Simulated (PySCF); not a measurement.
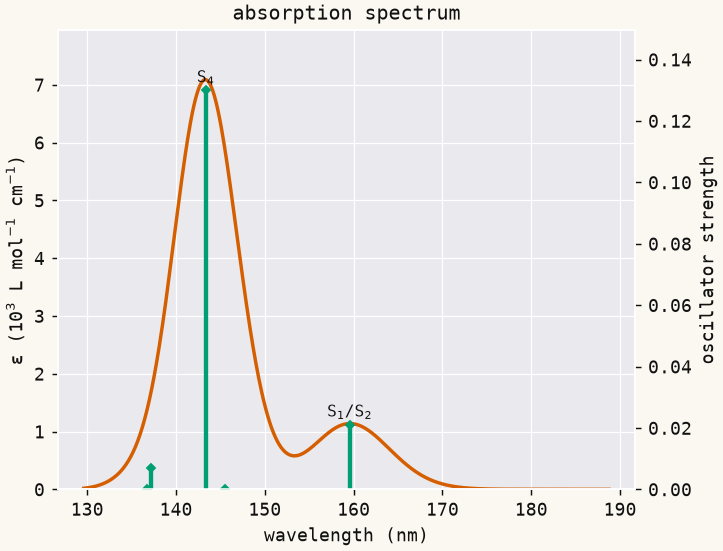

Computed absorption of SiH₄O₄ (monosilicic acid), SMILES O[Si](O)(O)O. Vertical TDDFT excitations, PBE0/def2-SVPD, PySCF 2.14.0, at a GFN2-xTB geometry (no frequency check), gas phase. Only the first 6 singlet excitations are included; each is broadened by a Gaussian of 1/e half-width 0.30 eV. Sticks give oscillator strengths (right axis). States within 0.01 eV of each other are merged, with their strengths summed. The highest state may be half of a pair whose partner wasn't computed.

Q: Where is the lowest singlet, and is it bright?

A: S1/S2 lies at 7.77 eV (160 nm) with f = 0.021, mainly HOMO/HOMO−1 → LUMO; it is weak.

Q: Does any vertical transition fall in the visible?

A: No singlet lies below 3.1 eV (beyond 400 nm), so at this level no vertical transition falls in the visible.

Q: List the transitions behind the spectrum.

A:
| state | E (eV) | λ (nm) | f | main character |
| --- | --- | --- | --- | --- |
| S1/S2 | 7.77 | 160 | 0.021 | HOMO/HOMO−1 → LUMO |
| S3 | 8.52 | 146 | 0.000 | HOMO−2 → LUMO (82 %) |
| S4 | 8.65 | 143 | 0.130 | HOMO−3 → LUMO (87 %) |
| S5 | 9.04 | 137 | 0.007 | HOMO → LUMO+3 (46 %) |
| S6 | 9.07 | 137 | 0.000 | HOMO−1 → LUMO+2 (32 %) |

Known limits of this run: the tight-binding geometry is rougher than a DFT one and adds to the error; core orbitals are frozen in the response.

The TDDFT PBE0/def2-SVPD run behind this (9 atoms in its input) needed 7.8 s on one thread of Intel Xeon 6975P-C, with a peak memory of 0.62 GiB. The host was shared, so the time is rough.
